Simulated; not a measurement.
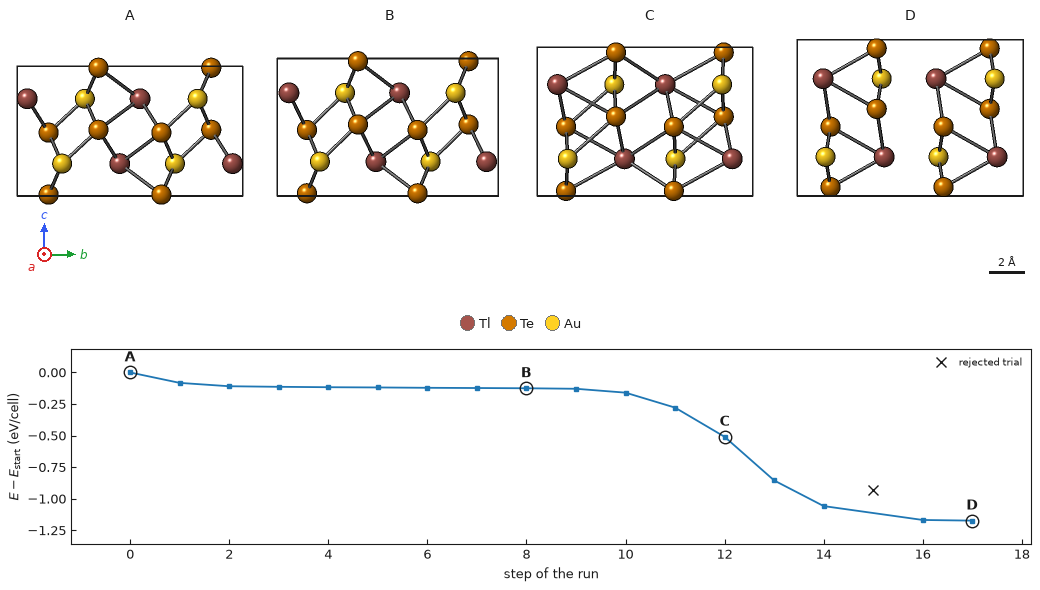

Frames of a relaxation of crystalline TlTe2Au (built on the MgAl2Cu-63 type type), marked on the history of the run. The picture is a ball-and-stick view of the conventional cell (2 times the calculation's cell), seen along the a axis. Lengths and directions refer to the drawn axes.

These are results of an electronic-structure code, DFT, r2SCAN+rVV10, plane waves, PAW, not measurements. (plane-wave cutoff 500 eV; k-point mesh 6 × 6 × 4; occupations fermi dirac; smearing width 0.03 eV; no spin polarisation; cell and atoms relaxed; force threshold 0.01 eV/Å; at most 120 steps)

### What happens along the run?

The run was cut off at its time limit before the relaxation converged, so the last structure is only a point on the way. The largest moves relative to the cell, 0.96 Å, are those of Au atoms. By element the largest moves are Au 0.96 Å, Tl 0.91 Å, Te 0.43 Å. Cell: a 4.407 → 4.079 Å (−7.4 %), b 12.964 → 12.986 Å (+0.2 %), c 7.452 → 8.990 Å (+20.6 %). Volume +11.8 %. Some distances before and after: Au–Te 2.851 → 4.032 Å, Te–Tl 4.461 → 3.536 Å, Te–Tl 3.709 → 4.339 Å, Te–Tl 3.183 → 3.456 Å. Bonds break, among them: Au–Te (2.85 → 4.03 Å). Bond angles that change, for instance: Te–Tl–Te 134.7° → 165.8°, Te–Tl–Te 75.3° → 105.8°, Te–Au–Te 149.3° → 167.7°. The space group stays Cmcm (No. 63). After 16 accepted moves (17 points after the start) the energy has fallen by 1.173 eV per cell of the calculation. The largest force component goes from 0.16 to 0.15 eV/Å. The pressure goes from 1.75 to 0.51 GPa. The line search rejected the trial step at point 15 of the run. The run took 7.6 min on 4 threads of Arm Neoverse V2 (shared host), peak memory 2 GiB. From step 0 to 8: Tl atoms move most (0.11 Å), volume +2.0 %, energy −0.125 eV per cell of the calculation. From step 8 to 12: Au atoms move most (0.63 Å), volume +3.3 %, energy −0.384 eV per cell of the calculation. From step 12 to 17: Tl and Te atoms move most (0.27 Å), volume +6.2 %, energy −0.663 eV per cell of the calculation.
